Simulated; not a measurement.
# HfB2 (P6/mmm): modes against uniaxial strain along c

Aim: how do the optical modes of HfB2 (P6/mmm) shift and split under this strain?

Method: DFT PBEsol, scalar-relativistic, plane waves, PAW; PAW set soft_1.

### 1. Starting point

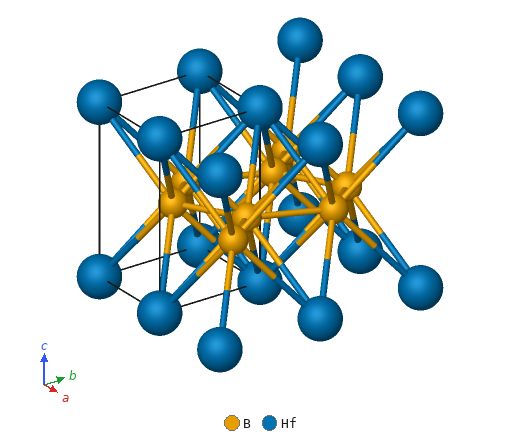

The cell as given, slightly off an axis (boron orange, hafnium blue). 2×2×1 cells are drawn. Some periodic images of atoms are drawn too.

### 2. Relaxation

Harmonic phonons are second derivatives at a point where the forces vanish, and they are wanted at zero stress, so atoms and cell are relaxed first.

The input, input.yaml:

```yaml
crystal:
  lattice:
    - [3.14, 0.0, 0.0]
    - [-1.57, 2.7193197679, 0.0]
    - [0.0, 0.0, 3.48]
  atoms:
    - { symbol: B, position: [0.33333333, 0.66666667, 0.5] }
    - { symbol: B, position: [0.66666667, 0.33333333, 0.5] }
    - { symbol: Hf, position: [0.0, 0.0, 0.0] }
kpoints:
  mp_grid: { grid: [15, 15, 12] }
hamiltonian:
  xc: pbesol
  pseudopotentials: { kind: paw, paw: { folder: soft_1 }, xc_functional: pbe }
scf:
  occupations: { method: gaussian, width: 0.1 }
output:
  forces: true
  stress: true
  eigenvalues: true
  write_density: true
  write_potential: true
  elf: true
  volumetric_format: npy
relax:
  adjacent_minimum: "off"
  f_tol: 0.005
  max_steps: 80
  cell: { stress_tol: 0.05 }
```

Command:

```console
$ dft run input.yaml --threads 4 --pin off --max-ram 10240MiB --backend cpu --events-out ev --progress --plain --runs-dir out
```

Numbers of over 12 decimals in the logs are rounded to 6 here.

The log of the run:

```text
Engine: dft, aarch64-unknown-linux-gnu
Pseudopotentials: kind: paw
Pseudopotential: B, paw, valence charge 3, recommended cutoff 420 eV (normal), soft_1/B.paw
Pseudopotential: Hf, paw, valence charge 26, recommended cutoff 420 eV (normal), soft_1/Hf.paw
Functional definition: PBEsol
  exchange = pbesol_x
  correlation = pbesol_c
Crystal: 3 atoms, lattice volume = 29.715 Å³
Basis set: ecut = 420 eV, 563 PW (Γ), exchange–correlation on 48×48×48 points (8 copies of the dense FFT grid, shifted against one another)
Bands: 20, of which v1, the nominal top of the filled ones, is band 16 counted from 1 (15 counted from 0)
Symmetry: 24 space group operations
Space group: P6/mmm (ITA 191), of the structure as read, at distance tolerance 3.1e-5 Å
k-points: 189 of 2700
Non-local potential: B, projectors of the file, l = 0: 2, l = 1: 2, l = 2: 1
Non-local potential: Hf, projectors of the file, l = 0: 3, l = 1: 2, l = 2: 2, l = 3: 3
PAW form: soft (Blöchl's): semilocal exchange-correlation on the pseudo side does not see the compensation charge
PAW frozen core: B, regenerated for the run's functional, and the local potential with it (the file was generated under x = pbe(κ = 0.804, μ = 0.219515), c = pbe(β = 0.066725))
PAW frozen core: Hf, regenerated for the run's functional, and the local potential with it (the file was generated under x = pbe(κ = 0.804, μ = 0.219515), c = pbe(β = 0.066725))
PAW one-centre angular grid: B, 110 points (default); XC on 64 Gauss nodes
PAW one-centre angular grid: Hf, 590 points (default); XC on 64 Gauss nodes
Initial density: superposition of atomic densities (chi_scale 0.1, normalization cell, long waves kept (reshape's long-wave potential 0.00 eV rms))
Initial wavefunctions: pseudopotential atomic-orbital guess
Functional: x = pbesol(κ = 0.804, μ = 0.123457), c = pbesol(β = 0.046)
SCF iter   1: F=—  HF=-15907.955221 eV  |F-HF|=—  |Δ(HF+E_count)|=         —  Δρ=6.35e-2  dr2=1.87e0  ethr=3.10e-3  ⟨swp⟩=4.5  Hψ=15063  notcnv=0
preconditioner: auto → none  [metal: Δε(μ)=0.055 eV  Ē_g=16.626 eV  σ=0.100 eV  W_gap=0.30  n_scr=8 (ndim 8)  ℏωp=37.3 eV  f_vac=0.000  D(μ)=0.27/eV (n_scr^D=0)  sad-step TF]
SCF iter   2: F=—  HF=-15907.559437 eV  |F-HF|=—  |Δ(HF+E_count)|=   3.96e-1  Δρ=3.38e-2  dr2=5.46e-1  ethr=3.10e-3  ⟨swp⟩=3.0  Hψ=8033  notcnv=0  defer=2
SCF iter   3: F=—  HF=-15907.433001 eV  |F-HF|=—  |Δ(HF+E_count)|=   1.26e-1  Δρ=1.10e-2  dr2=2.45e-2  ethr=1.71e-3  ⟨swp⟩=2.3  Hψ=7895  notcnv=0  defer=2
SCF iter   4: F=—  HF=-15907.373318 eV  |F-HF|=—  |Δ(HF+E_count)|=   5.97e-2  Δρ=2.94e-3  dr2=1.25e-3  ethr=7.65e-5  ⟨swp⟩=2.3  Hψ=8290  notcnv=0  defer=2
SCF iter   5: F=—  HF=-15907.376408 eV  |F-HF|=—  |Δ(HF+E_count)|=   3.09e-3  Δρ=8.52e-4  dr2=2.72e-4  ethr=3.90e-6  ⟨swp⟩=2.0  Hψ=6910  notcnv=0  defer=2
SCF iter   6: F=—  HF=-15907.376208 eV  |F-HF|=—  |Δ(HF+E_count)|=   2.00e-4  Δρ=1.38e-4  dr2=1.09e-5  ethr=8.51e-7  ⟨swp⟩=2.0  Hψ=6812  notcnv=0  defer=2
SCF iter   7: F=—  HF=-15907.376205 eV  |F-HF|=—  |Δ(HF+E_count)|=   3.65e-6  Δρ=2.90e-5  dr2=2.42e-7  ethr=3.41e-8  ⟨swp⟩=2.2  Hψ=5554  notcnv=0  defer=2
SCF iter   8: F=-15907.376204 eV  HF=-15907.376204 eV  |F-HF|=5.97e-10  |Δ(HF+E_count)|=   7.47e-8  Δρ=3.06e-6  dr2=1.04e-9  ethr=3.13e-10  ⟨swp⟩=9.4  Hψ=28098  notcnv=0
SCF 1 converged in 8 iterations: F = -15907.376204 eV  dr2 = 1.04e-9
  greatest PAW one-centre occupation: 0.998 electrons in one spin orbital (limit 2), on the Hf atom at site 2 (counted from 0), in its partial waves of l = 0
relax step   1: F+E_penalty+E_count = -15907.37620447 eV  Δ(F+E_penalty+E_count) = +0.000e0 eV  max|allowed force component| = 1.480e-16 eV/Å  Δτ_max = 0.0000 Å  P = -4.363 GPa  Ω = 29.715 Å³  (8 SCF iters, dr2 threshold 1.00e-7 eV, accepted)
Crystal: 3 atoms, lattice volume = 28.977 Å³
Initial density: handed on by an earlier stage of this run
Initial wavefunctions: those handed on with the density
iter 1 solved again at ethr=9.64e-6 eV; its pass at ethr=3.10e-3 eV (dr2=3.09e-3 eV) is discarded
SCF iter   1: F=—  HF=-15907.382511 eV  |F-HF|=—  |Δ(HF+E_count)|=         —  Δρ=2.59e-3  dr2=3.06e-3  ethr=9.64e-6  ⟨swp⟩=1.2  Hψ=22363  notcnv=0
preconditioner: auto → none  [metal: Δε(μ)=0.067 eV  Ē_g=17.467 eV  σ=0.100 eV  W_gap=0.36  n_scr=8 (ndim 8)  ℏωp=37.8 eV  f_vac=0.000  D(μ)=0.24/eV (n_scr^D=0)]
SCF iter   2: F=—  HF=-15907.381758 eV  |F-HF|=—  |Δ(HF+E_count)|=   7.53e-4  Δρ=1.05e-3  dr2=5.11e-4  ethr=9.57e-6  ⟨swp⟩=2.0  Hψ=6526  notcnv=0
SCF iter   3: F=—  HF=-15907.381571 eV  |F-HF|=—  |Δ(HF+E_count)|=   1.88e-4  Δρ=4.31e-4  dr2=2.04e-5  ethr=1.60e-6  ⟨swp⟩=2.0  Hψ=6380  notcnv=0
SCF iter   4: F=—  HF=-15907.381570 eV  |F-HF|=—  |Δ(HF+E_count)|=   5.66e-7  Δρ=1.38e-4  dr2=2.66e-6  ethr=6.36e-8  ⟨swp⟩=2.1  Hψ=6578  notcnv=0
SCF iter   5: F=-15907.381571 eV  HF=-15907.381571 eV  |F-HF|=3.95e-8  |Δ(HF+E_count)|=   5.38e-7  Δρ=2.35e-5  dr2=5.03e-8  ethr=9.37e-10  ⟨swp⟩=8.1  Hψ=29863  notcnv=0
SCF 2 converged in 5 iterations: F = -15907.381571 eV  dr2 = 5.03e-8
relax step   2: F+E_penalty+E_count = -15907.38157083 eV  Δ(F+E_penalty+E_count) = -5.366e-3 eV  max|allowed force component| = 1.110e-16 eV/Å  Δτ_max = 0.0000 Å  P = +1.845 GPa  Ω = 28.977 Å³  energy of the carried Pulay correction = +5.603e-4 eV  (5 SCF iters, dr2 threshold 3.00e-7 eV, accepted)
Crystal: 3 atoms, lattice volume = 29.176 Å³
iter 1 solved again at ethr=7.22e-7 eV; its pass at ethr=3.10e-3 eV (dr2=2.31e-4 eV) is discarded
SCF iter   1: F=—  HF=-15907.384230 eV  |F-HF|=—  |Δ(HF+E_count)|=         —  Δρ=1.02e-3  dr2=2.75e-4  ethr=7.22e-7  ⟨swp⟩=2.1  Hψ=21490  notcnv=0
preconditioner: auto → none  [metal: Δε(μ)=0.020 eV  Ē_g=17.489 eV  σ=0.100 eV  W_gap=0.11  n_scr=8 (ndim 8)  ℏωp=37.7 eV  f_vac=0.000  D(μ)=0.22/eV (n_scr^D=0)]
SCF iter   2: F=—  HF=-15907.384135 eV  |F-HF|=—  |Δ(HF+E_count)|=   9.50e-5  Δρ=4.26e-4  dr2=3.39e-5  ethr=7.22e-7  ⟨swp⟩=2.0  Hψ=6569  notcnv=0
SCF iter   3: F=—  HF=-15907.384128 eV  |F-HF|=—  |Δ(HF+E_count)|=   7.40e-6  Δρ=2.02e-4  dr2=6.90e-6  ethr=1.06e-7  ⟨swp⟩=2.0  Hψ=6050  notcnv=0
SCF iter   4: F=—  HF=-15907.384126 eV  |F-HF|=—  |Δ(HF+E_count)|=   1.94e-6  Δρ=6.62e-5  dr2=3.59e-7  ethr=2.16e-8  ⟨swp⟩=2.0  Hψ=6795  notcnv=0
SCF iter   5: F=-15907.384126 eV  HF=-15907.384126 eV  |F-HF|=4.40e-8  |Δ(HF+E_count)|=   4.30e-8  Δρ=1.19e-5  dr2=1.54e-8  ethr=9.37e-10  ⟨swp⟩=8.9  Hψ=26714  notcnv=0
SCF 3 converged in 5 iterations: F = -15907.384126 eV  dr2 = 1.54e-8
relax step   3: F+E_penalty+E_count = -15907.38412600 eV  Δ(F+E_penalty+E_count) = -2.555e-3 eV  max|allowed force component| = 2.837e-16 eV/Å  Δτ_max = 0.0000 Å  P = +0.229 GPa  Ω = 29.176 Å³  energy of the carried Pulay correction = +4.218e-4 eV  (5 SCF iters, dr2 threshold 3.00e-7 eV, accepted)
[...]
relax step   4: F+E_penalty+E_count = -15907.38423615 eV  Δ(F+E_penalty+E_count) = -1.101e-4 eV  max|allowed force component| = 2.529e-16 eV/Å  Δτ_max = 0.0000 Å  P = -0.020 GPa  Ω = 29.199 Å³  energy of the carried Pulay correction = +3.991e-4 eV  (4 SCF iters, dr2 threshold 3.00e-7 eV, accepted)
Initial wavefunctions: pseudopotential atomic-orbital guess (no wavefunctions were taken with the density)
iter 1 solved again at ethr=3.04e-9 eV; its pass at ethr=3.10e-3 eV (dr2=9.74e-7 eV) is discarded
SCF iter   1: F=—  HF=-15907.383872 eV  |F-HF|=—  |Δ(HF+E_count)|=         —  Δρ=4.02e-5  dr2=1.57e-7  ethr=3.04e-9  ⟨swp⟩=3.9  Hψ=28172  notcnv=0
preconditioner: auto → none  [metal: Δε(μ)=0.027 eV  Ē_g=17.478 eV  σ=0.100 eV  W_gap=0.15  n_scr=8 (ndim 8)  ℏωp=37.6 eV  f_vac=0.000  D(μ)=0.23/eV (n_scr^D=0)]
SCF iter   2: F=—  HF=-15907.383866 eV  |F-HF|=—  |Δ(HF+E_count)|=   5.61e-6  Δρ=2.54e-5  dr2=9.66e-8  ethr=4.91e-10  ⟨swp⟩=2.0  Hψ=6815  notcnv=0
SCF iter   3: F=—  HF=-15907.383866 eV  |F-HF|=—  |Δ(HF+E_count)|=   1.19e-8  Δρ=1.09e-5  dr2=1.13e-8  ethr=3.02e-10  ⟨swp⟩=2.0  Hψ=6785  notcnv=0
SCF iter   4: F=—  HF=-15907.383866 eV  |F-HF|=—  |Δ(HF+E_count)|=   1.00e-9  Δρ=2.87e-6  dr2=3.81e-10  ethr=3.52e-11  ⟨swp⟩=2.0  Hψ=6046  notcnv=0
SCF iter   5: F=—  HF=-15907.383866 eV  |F-HF|=—  |Δ(HF+E_count)|=  3.82e-10  Δρ=7.96e-7  dr2=3.14e-11  ethr=1.19e-12  ⟨swp⟩=2.0  Hψ=6739  notcnv=0
SCF iter   6: F=-15907.383866 eV  HF=-15907.383866 eV  |F-HF|=0.00e0  |Δ(HF+E_count)|=  3.64e-11  Δρ=4.66e-8  dr2=2.20e-13  ethr=1.00e-12  ⟨swp⟩=5.3  Hψ=16796  notcnv=0
SCF 5 converged in 6 iterations: F = -15907.383866 eV  dr2 = 2.20e-13
relax step   5: F+E_penalty+E_count = -15907.38386589 eV  Δ(F+E_penalty+E_count) = +3.703e-4 eV  max|allowed force component| = 2.714e-16 eV/Å  Δτ_max = 0.0000 Å  P = -0.038 GPa  Ω = 29.199 Å³  stress off target by 4.04e-2 GPa  SCF on the basis re-selected at this cell (its energy is not comparable with the rows above)  (6 SCF iters)
basis re-selected at this cell: Δ(F+E_penalty+E_count) = +3.703e-4 eV, ΔP = -0.017 GPa vs the last step (what re-selecting the basis moved, of the pressure what is left beyond the Pulay correction that the steps carried, after the strain that the cell walked since its last selection, with what the two solves' SCF thresholds leave and, on support functions, any second-order correction that the steps lacked; it is no m [...]
SCF converged after 6 iterations
Free energy (F): -15907.383866 eV
Harris-Foulkes:  -15907.383866 eV  (|F-HF|=0.00e0)
Internal energy: -15907.382727 eV  (E = F + TS)
E sigma→0 (E₀):  -15907.383296 eV
Entropy (-TS):   -0.001139 eV (-0.380 meV/atom)
Fermi energy:    19.425952 eV
--- Per-component energies (eV) ---
  E_band       = 95.094377
  E_kinetic    = 512.771602
  E_local      = -6475.195582  (includes V_loc(G=0)·N_el)
  E_nonlocal   = 82.034547
  E_hartree    = 3190.384659
  E_xc         = -332.856942
  E_vxc        = -335.780276  (∫ρ·V_xc dr)
  E_paw        = -7727.532102  (= ΣΔE_a)
  E_vpaw       = -69.505337  (= ΣTr[D̂ρ^β])
  E_aug_tail   = 0.000119  (compensation charges beyond the density's cutoff)
  E_ewald      = -5158.269506
  E_core_change = 1.280478  (= ΣΔE_core)
  E_smearing   = -0.001139  (= −TS)
  E_closure    = 0.000000  (closes the sum)
  Σ components = -15907.383866   (vs F -15907.383866, Δ=0.00e0)
--- Forces (eV/Å), atoms counted from 1 ---
  atom   1  B     -0.00000000    -0.00000000    -0.00000000
  atom   2  B     -0.00000000     0.00000000     0.00000000
  atom   3  Hf     0.00000000    -0.00000000     0.00000000
  max |Σ_I F_I| component: 7.40e-17 eV/Å
--- Stress (GPa, compression-positive) ---
       -0.040356       0.000000      -0.000000
        0.000000      -0.040356      -0.000000
       -0.000000      -0.000000      -0.032215
  P = ⅓ Tr σ = -0.0376 GPa (-0.376 kbar)
--- Band table (eV; the first three rows and the last of 189) ---
  k-point 0: bands = [... 12 lower, 16.3301, 16.4202, 16.4202, 16.7486, 23.4460, 23.4460, 24.1726, 24.1726]
  k-point 1: bands = [... 12 lower, 15.4557, 16.4941, 16.4941, 17.5833, 22.5924, 22.5924, 23.9232, 23.9232]
  k-point 2: bands = [... 12 lower, 14.3668, 16.7126, 16.7126, 18.5793, 21.5681, 21.5681, 23.2695, 23.2695]
  k-point 188: bands = [... 12 lower, 10.2513, 13.9062, 16.2198, 16.2198, 23.9806, 24.8635, 26.5039, 26.5039]
--- Relaxed structure (4 steps of the walk, 4 accepted, 1 SCFs on fresh bases) ---
  F+E_penalty+E_count = -15907.38386589 eV   max|allowed force component| = 2.714e-16 eV/Å   (the final SCF, on the basis selected at the relaxed cell)
  cell:  # Å, volume = 29.1987 Å³
    - [3.127391, 0.0, 0.0]
    - [-1.563696, 2.708400, 0.0]
    - [0.0, 0.0, 3.447218]
  atoms:
    - { symbol: B, position: [0.333333, 0.666667, 0.5] }
    - { symbol: B, position: [0.666667, 0.333333, 0.5] }
    - { symbol: Hf, position: [0, 0, 0.0] }
```

Run time: 11 s. Hardware: 4 threads of Arm Neoverse V1, shared host; peak memory 0.42 GiB; 39 s of CPU time.

Step by step:

```
step  energy less that of the first step (eV)  largest force component (eV/Å)  pressure (GPa)  volume (Å³)
   1                                   0.0000                          0.0000           -4.36        29.71
   2                                  -0.0054                          0.0000            1.85        28.98
   3                                  -0.0079                          0.0000            0.23        29.18
   4                                  -0.0080                          0.0000           -0.02        29.20
  5*                                  -0.0077                          0.0000           -0.04        29.20
```

Relaxation steps marked * repeat the geometry before them on a plane-wave basis chosen anew for their cell, so energy and pressure can jump there.

Forces are held to the 24 operations that the run works with; a distortion that breaks them can't arise in this run.

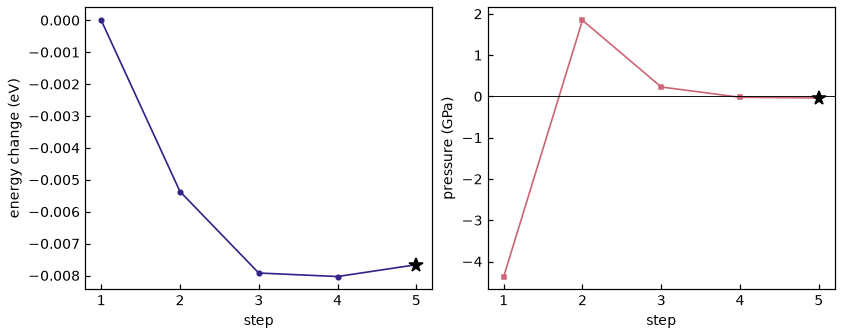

Energy and pressure along the relaxation. Stars mark steps on a basis chosen anew.

```
conventional cell, symmetrised  before  after  change
                         a (Å)   3.140  3.127  -0.4 %
                         b (Å)   3.140  3.127  -0.4 %
                         c (Å)   3.480  3.447  -0.9 %
              volume (Å³/atom)    9.90   9.73  -1.7 %
```

The relaxed structure:

```cif
data_structure
_symmetry_space_group_name_H-M 'P 1'
_symmetry_Int_Tables_number 1
_cell_length_a 3.1274
_cell_length_b 3.1274
_cell_length_c 3.4472
_cell_angle_alpha 90.000
_cell_angle_beta 90.000
_cell_angle_gamma 120.000
_cell_volume 29.20
loop_
_atom_site_label
_atom_site_type_symbol
_atom_site_fract_x
_atom_site_fract_y
_atom_site_fract_z
_atom_site_occupancy
B1 B 0.33333 0.66667 0.50000 1
B2 B 0.66667 0.33333 0.50000 1
Hf3 Hf 0.00000 0.00000 0.00000 1
```

This step gave:

```yaml
pressure: -0.03764 GPa
volume_per_atom: 9.733 Å³
gap_on_the_k_mesh: 0 eV
```

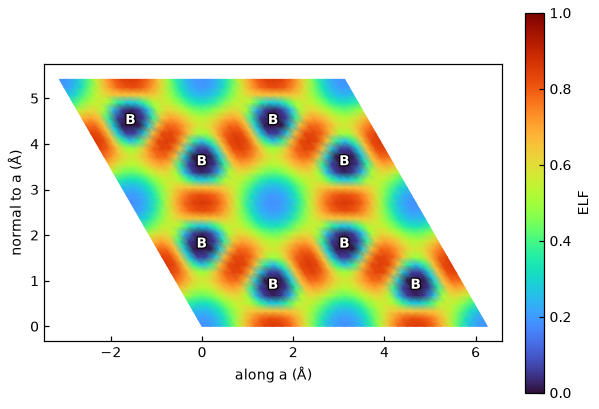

ELF in the ab plane at fractional z = 0.500, with atoms of B within 0.2 Å of it. It is the smooth field of the valence electrons, not physical close to the nuclei.

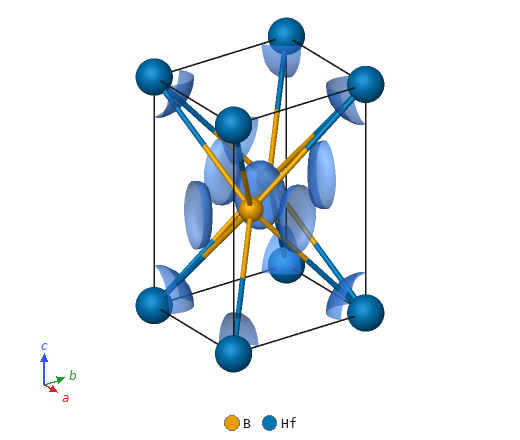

Surface of ELF = 0.78.

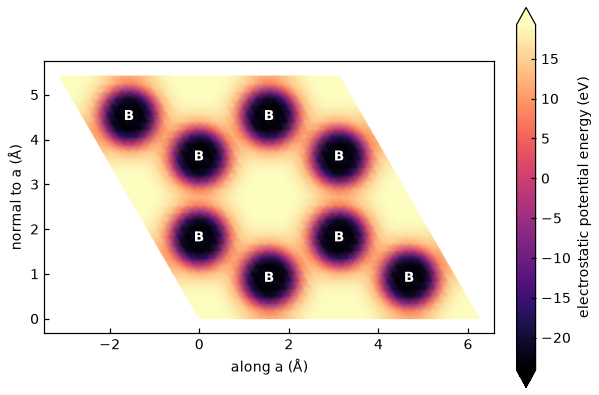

Electrostatic potential energy in the ab plane at fractional z = 0.500, with atoms of B within 0.2 Å of it. With pseudopotentials it is smooth inside the atoms' cores, unlike the true potential.

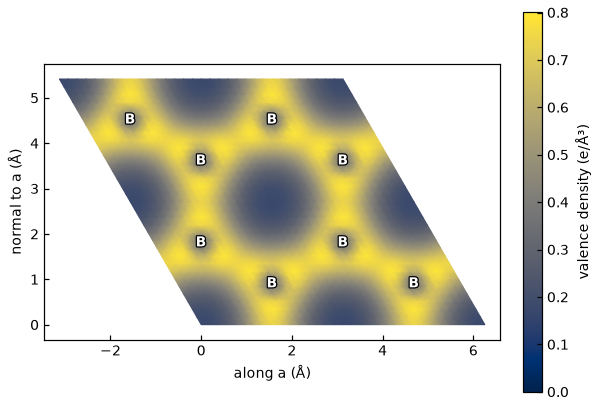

Valence density in the ab plane at fractional z = 0.500, with atoms of B within 0.2 Å of it. It is the smooth field of the valence electrons, not physical close to the nuclei.

In this step the volume went from 9.90 to 9.73 Å³/atom.

### 3. Tight relaxation

Phonons need small forces and stress, so the relaxation is finished with tight tolerances on 15×15×12 k points.

input.yaml, the sections that differ from step 2:

```yaml
crystal:
  lattice:
    - [3.1273910949, 0.0, 0.0]
    - [-1.5636955474, 2.7084001357, 0.0]
    - [0.0, 0.0, 3.4472179595]
  atoms:
    - { symbol: B, position: [0.3333333333, 0.6666666667, 0.5] }
    - { symbol: B, position: [0.6666666667, 0.3333333333, 0.5] }
    - { symbol: Hf, position: [0.0, 0.0, 0.0] }
scf:
  occupations: { method: methfessel_paxton, width: 0.2 }
relax:
  adjacent_minimum: "off"
  f_tol: 0.001
  max_steps: 60
  cell: { stress_tol: 0.01 }
# kpoints, hamiltonian, output: as in step 2
```

The log of the run:

```text
[...]
Crystal: 3 atoms, lattice volume = 29.199 Å³
Basis set: ecut = 420 eV, 563 PW (Γ), exchange–correlation on 48×48×48 points (8 copies of the dense FFT grid, shifted against one another)
Bands: 20, of which v1, the nominal top of the filled ones, is band 16 counted from 1 (15 counted from 0)
Symmetry: 24 space group operations
[...]
k-points: 189 of 2700
[...]
k-point 188: bands = [... 12 lower, 10.2539, 13.9088, 16.2229, 16.2229, 23.9838, 24.8681, 26.5083, 26.5083]
--- Relaxed structure (3 steps of the walk, 3 accepted, 1 SCFs on fresh bases) ---
[...]
cell:  # Å, volume = 29.1942 Å³
    - [3.127156, -2.886527074630469e-11, 0]
    - [-1.563578, 2.708197, 0]
    - [0, 0, 3.447199]
  atoms:
    - { symbol: B, position: [0.333333, 0.666667, 0.5] }
    - { symbol: B, position: [0.666667, 0.333333, 0.5] }
    - { symbol: Hf, position: [0, 0, 0] }
[key lines of the parts left out:]
SCF converged after 4 iterations
Free energy (F): -15907.383233 eV
Fermi energy:    19.422278 eV
P = ⅓ Tr σ = -0.0006 GPa (-0.006 kbar)
```

Run time: 7.9 s. Hardware: 4 threads; peak memory 0.42 GiB.

Little changed from the start: no atom moved by 0.005 Å and no cell edge by 0.1 %.

Numbers from this step:

* pressure: -5.65e-4 GPa
* volume per atom: 9.731 Å³

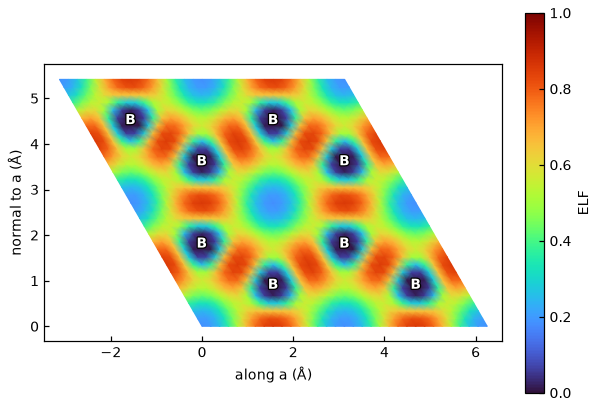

ELF in the ab plane at fractional z = 0.500, with atoms of B within 0.2 Å of it. It is the smooth field of the valence electrons, not physical close to the nuclei.

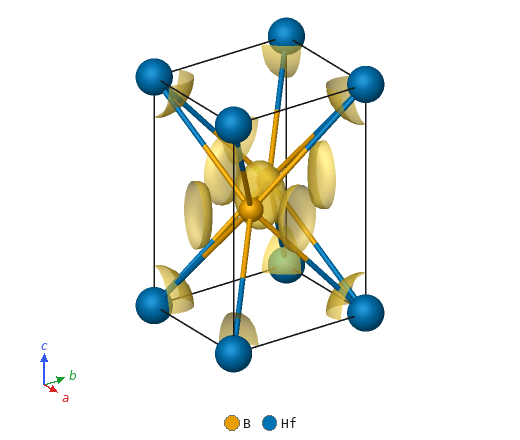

Surface of ELF = 0.78.

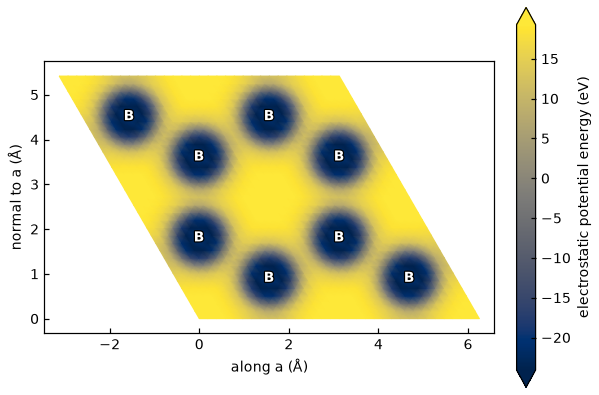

Electrostatic potential energy in the ab plane at fractional z = 0.500, with atoms of B within 0.2 Å of it. With pseudopotentials it is smooth inside the atoms' cores, unlike the true potential.

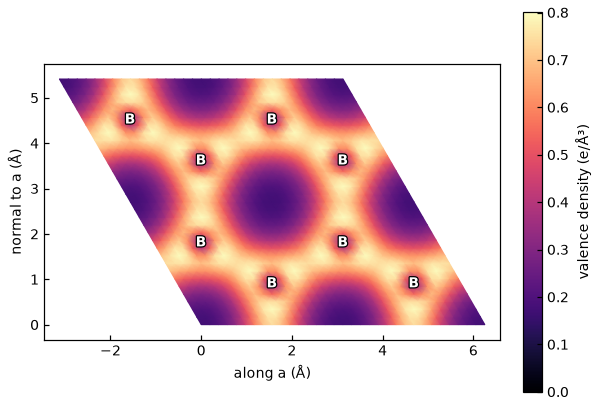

Valence density in the ab plane at fractional z = 0.500, with atoms of B within 0.2 Å of it. It is the smooth field of the valence electrons, not physical close to the nuclei.

The forces vanish by symmetry and the pressure is -0.001 GPa, within the tolerances set. The cell now holds 9.73 Å³/atom.

(Part 1 of 3 ends here.)

[Logs are printed without paths, hosts, clocks, repeated set-up lines and the standing remarks that a program may print on its own settings, such as how far it seeks lower states.]

[Hosts, paths, dates, database ids (printed as entryN), source tags and the programs' standing remarks are cut or masked in the printed files.]
